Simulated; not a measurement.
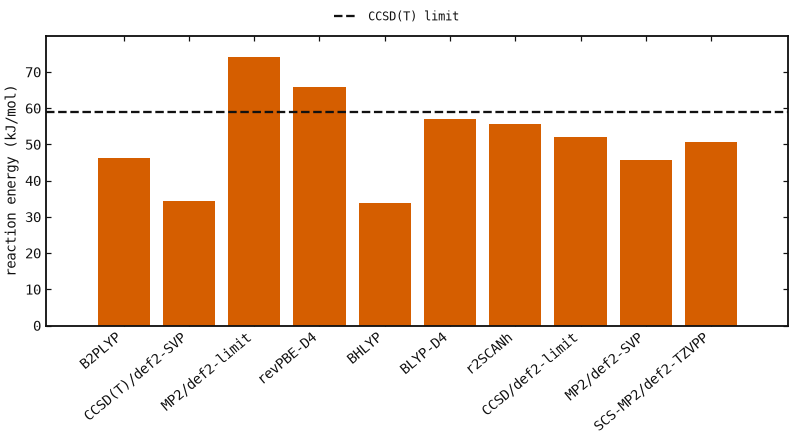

Electronic reaction energy of Si₂H₆TeO (O[SiH]([SiH3])[TeH]) + H₂ ([H][H]) → Si₂H₆O (O[SiH2][SiH3]) + H₂Te ([TeH2]) (SMILES in brackets) at several levels (functionals in def2-TZVPP unless a basis is named), isolated molecules at PBE0-D4 triple-zeta geometries, minima by their frequencies, no zero-point or thermal terms. The line is frozen-core CCSD(T) at the basis limit (MP2 extrapolated from triple and quadruple zeta, plus CCSD(T) less MP2 in a smaller set). B2PLYP holds a correlation term that converges slowly with the basis, so part of the distance to the limit is basis error. No dispersion term is added to B2PLYP, BHLYP and r2SCANh. The distance of CCSD(T)/def2-SVP, MP2/def2-SVP and SCS-MP2/def2-TZVPP to the limit includes basis error. Core potentials past Kr. The limit lies 10.9 kJ/mol from CCSD(T)/def2-TZVPP, so the line itself is uncertain by a part of that.

### What do zero-point energy and temperature add?

Zero-point change 5.9 kJ/mol; at 298.15 K and 1 bar the CCSD(T) limit plus thermal terms gives an enthalpy of reaction of 60.4 and a free energy of 51.6 kJ/mol (harmonic PBE0-D4 modes, ideal gas).

### Give the values.

```csv
level,kJ/mol,less CCSD(T) limit
B2PLYP,46.3,−12.7
CCSD(T)/def2-SVP,34.4,−24.5
MP2/def2-limit,74.1,15.1
revPBE-D4,65.8,6.8
BHLYP,33.9,−25.1
BLYP-D4,57.0,−2.0
r2SCANh,55.7,−3.3
CCSD/def2-limit,52.0,−7.0
MP2/def2-SVP,45.8,−13.2
SCS-MP2/def2-TZVPP,50.7,−8.3
CCSD(T) limit,59.0,0.0
```

Note: outer-core shells are correlated without core-valence functions, which makes the correlated values less sure; spin-orbit coupling is left out, and with Te it can shift these values.
